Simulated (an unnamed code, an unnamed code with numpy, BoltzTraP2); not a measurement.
## GeBr2 (invented, CdI2 type): electron mobility, acoustic against temperature, fitted and tested on a withheld row

System: GeBr2 (invented, CdI2 type), 1 Ge and 2 Br in the cell, space group P-3m1. Cell as run: a = 3.921, b = 3.921, c = 6.112 Å, angles 90.0, 90.0, 120.0°, 3 atoms. From the study “What limits the mobility in GeBr2 (invented, CdI2 type)”.

Method: DFT LDA, scalar-relativistic, plane waves, PAW (unnamed code). Settings shared by all rows: cutoff 420 eV. The relaxation-time mobilities include in-scattering, computed again from the inputs after a first pass without it. The continuum model cannot tell whether a carrier traps itself on a few atoms, as holes do in many halides and oxides. Two models stand side by side: the polaron model dresses the carrier and counts polar modes alone, while the relaxation-time model keeps the bare mass and adds acoustic and impurity scattering, so their mobilities need not agree. Hellwarth's formula also reads low where kT is well under the phonon energy, by about 3kT/2ħω. These are closed-form models on parabolic, isotropic bands, good for trends.

Models at n = N_ionised = 1e16 cm^-3; no intervalley or optical deformation scattering.

The table, with one value held back:

```
temperature (K)  electron mobility, acoustic (cm²/Vs)
            100                                 73900
            150                                 40300
            200                                 26200
            300                                 14200
            400                                  9250
            500                                     ?
            700                                  4000
```

Q: Fit the rows given and predict the electron mobility, acoustic at temperature = 500 K.

**Law.** Phonon-limited mobilities often follow a power of the temperature over a limited range, a straight line of ln μ against ln T. Only rows from 200 K up are used. In symbols, ln μ = c0 + c1 ln T, with electron mobility, acoustic in cm²/Vs.

**Fit.** Least squares on 4 rows: the means are 5.88617 for ln T and 9.29022 for ln μ; the sums about the means are Sxx = 0.832076 and Sxy = -1.24768. So c1 = Sxy/Sxx = -1.4995 and c0 = 9.29022 − c1 × 5.88617 = 18.116.

```
temperature (K)    ln T     ln μ  computed      fit  computed − fit
            200  5.2983  10.1735     26200  26139.4            60.6
            300  5.7038   9.5610     14200  14230.6           -30.6
            400  5.9915   9.1324      9250   9244.1             5.9
            700  6.5511   8.2940      4000   3994.3             5.7
```

The exponent is c1 = -1.5, so μ goes as T^-1.5 over this range. This recovers the T^(−3/2) law that the deformation-potential formula has built in.

**Prediction.** At temperature = 500 K, ln T = 6.2146, the fit gives ln μ = 8.7972, so the law predicts 6615.7 cm²/Vs. The computed value is 6620 cm²/Vs, 4.3 above the prediction (0.1 % of it). The row lies between fitted rows, so this is an interpolation.

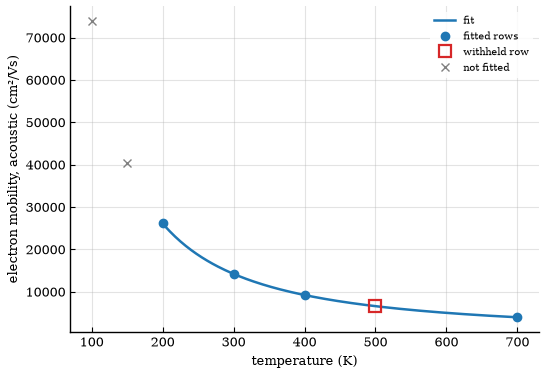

The rows, the fitted law and the withheld row.

Wall times in the study that this comes from, which may hold more runs than are used here (LDA, GeBr2, 3 atoms), all on 2 threads of Arm Neoverse V2, shared host:

| program | run | k-mesh | cutoff | dense mesh | runs | wall time |
| --- | --- | --- | --- | --- | --- | --- |
| unnamed code | SCF | 6×6×4 | 420 eV | – | 3 | 1.5 to 4.7 s each |
| unnamed code | cell relaxation | 6×6×4 | 420 eV | – | 1 | 5.5 s |
| unnamed code | cell relaxation | 9×9×6 | 420 eV | – | 2 | 10 to 13 s each |
| unnamed code | SCF, dense-mesh levels and bands, from a saved state | 9×9×6 | 420 eV | 18×18×10 | 1 | 13 s |
| unnamed code | SCF and states at listed k-points, from a saved state | 9×9×6 | 420 eV | – | 1 | 8.8 s |
| BoltzTraP2 | BoltzTraP2 interpolation and integration | – | – | 18×18×10 | 1 | 4.8 s |
| unnamed code | relaxation of atoms and states at listed k-points | 6×6×4 | 420 eV | – | 6 | 4.2 to 8 s each |
| unnamed code | relaxation of atoms | 6×6×4 | 420 eV | – | 1 | 12 s |
| unnamed code | DFPT phonons | 9×9×6 | 420 eV | – | 1 | 2.3 min |

[Launcher and loader lines and one remark on files are left out of these logs.]

[Logs are printed without paths, hosts, clocks, repeated set-up lines and the standing remarks that a program may print on its own settings, such as how far it seeks lower states.]

[Hosts, paths, dates, database ids (printed as entryN), source tags and the programs' standing remarks are cut or masked in the printed files.]
